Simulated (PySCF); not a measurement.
## Electronic structure of C₃H₇BO₂Se in real space

Input file:

```
{"job": {"kind": "uv", "xc": "wB97X-D", "basis": "def2-SVPD", "nstates": 8, "ntriplets": 3}, "charge": 0, "multiplicity": 1}
C      3.155520     0.276888     0.312705
Se     1.931204    -1.120941     0.924573
C      0.323968    -0.251623     0.437865
C     -0.905124    -0.736418     0.610608
B     -2.189208     0.051546     0.180486
O     -3.451558    -0.432666     0.365442
O     -2.056604     1.266922    -0.398759
H      3.018483     0.426745    -0.755265
H      2.950797     1.194352     0.859027
H      4.169096    -0.058056     0.514500
H      0.477598     0.718787    -0.013218
H     -1.012447    -1.714370     1.068908
H     -3.516831    -1.293173     0.774870
H     -2.895572     1.671534    -0.623882
```

Run with:

```sh
OMP_NUM_THREADS=1 python probes_run.py task.json out
```

Geometry: GFN2-xTB.

Computed with wB97X-D/def2-SVPD, SCF density, gas phase (PySCF).

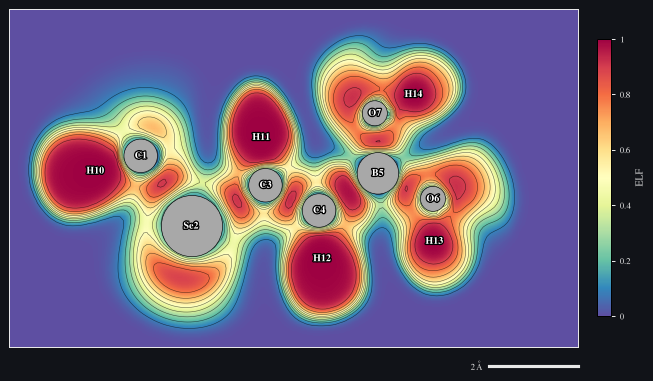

Figure 1. Electron localisation function on the plane of atoms C4, C3 and H11. Grey discs cover the atomic cores.

**What does the map show?**

- Atoms in the plane: C, Se, B, O and H.
- C–C (1.33 Å): the ELF peaks at about 0.95 between the atoms; a short, multiple covalent bond.
- B–O (1.35 Å): the ELF peaks at about 0.90 between the atoms: a polar covalent bond.
- C–B (1.57 Å): the ELF peaks at about 1 between the atoms, as expected for a shared electron pair.
- C–Se (1.89 Å): the ELF peaks at about 0.90 between the atoms: a covalent bond.
- O–H (0.96 Å): the ELF climbs to about 1 towards the hydrogen, as it does in any bond to H: a covalent bond by its length.
- The ELF also peaks beside Se2, O6 and O7, away from the bonds: lone-pair regions.

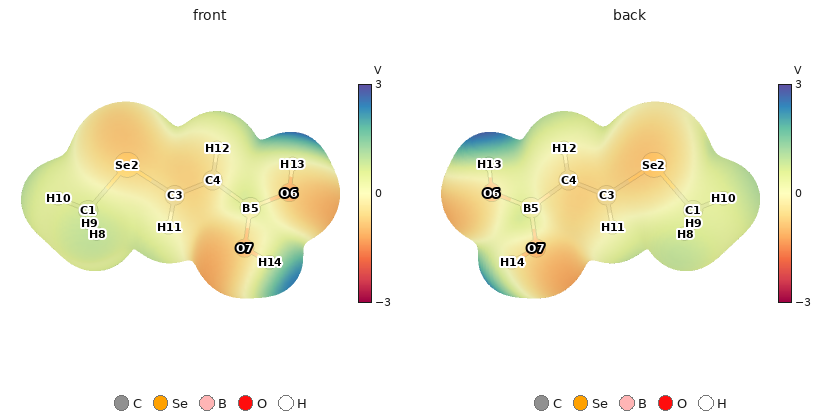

Figure 2. The molecular electrostatic potential painted on the density surface at 0.002 e/bohr³, seen from the front and from behind; the colour scale runs from red (negative) to blue (positive).

**Where is the surface potential most negative and most positive?**

The most negative region (about −1.2 V) lies over O7, the most positive (about +2.6 V) over H13. O7 is a likely acceptor of a hydrogen bond.

The TDDFT wB97X-D/def2-SVPD run behind this (14 atoms in its input) took 92 s of wall time on one thread of Arm Neoverse N1, with a peak memory of 0.95 GiB. The host was shared with other jobs, which can slow a run.
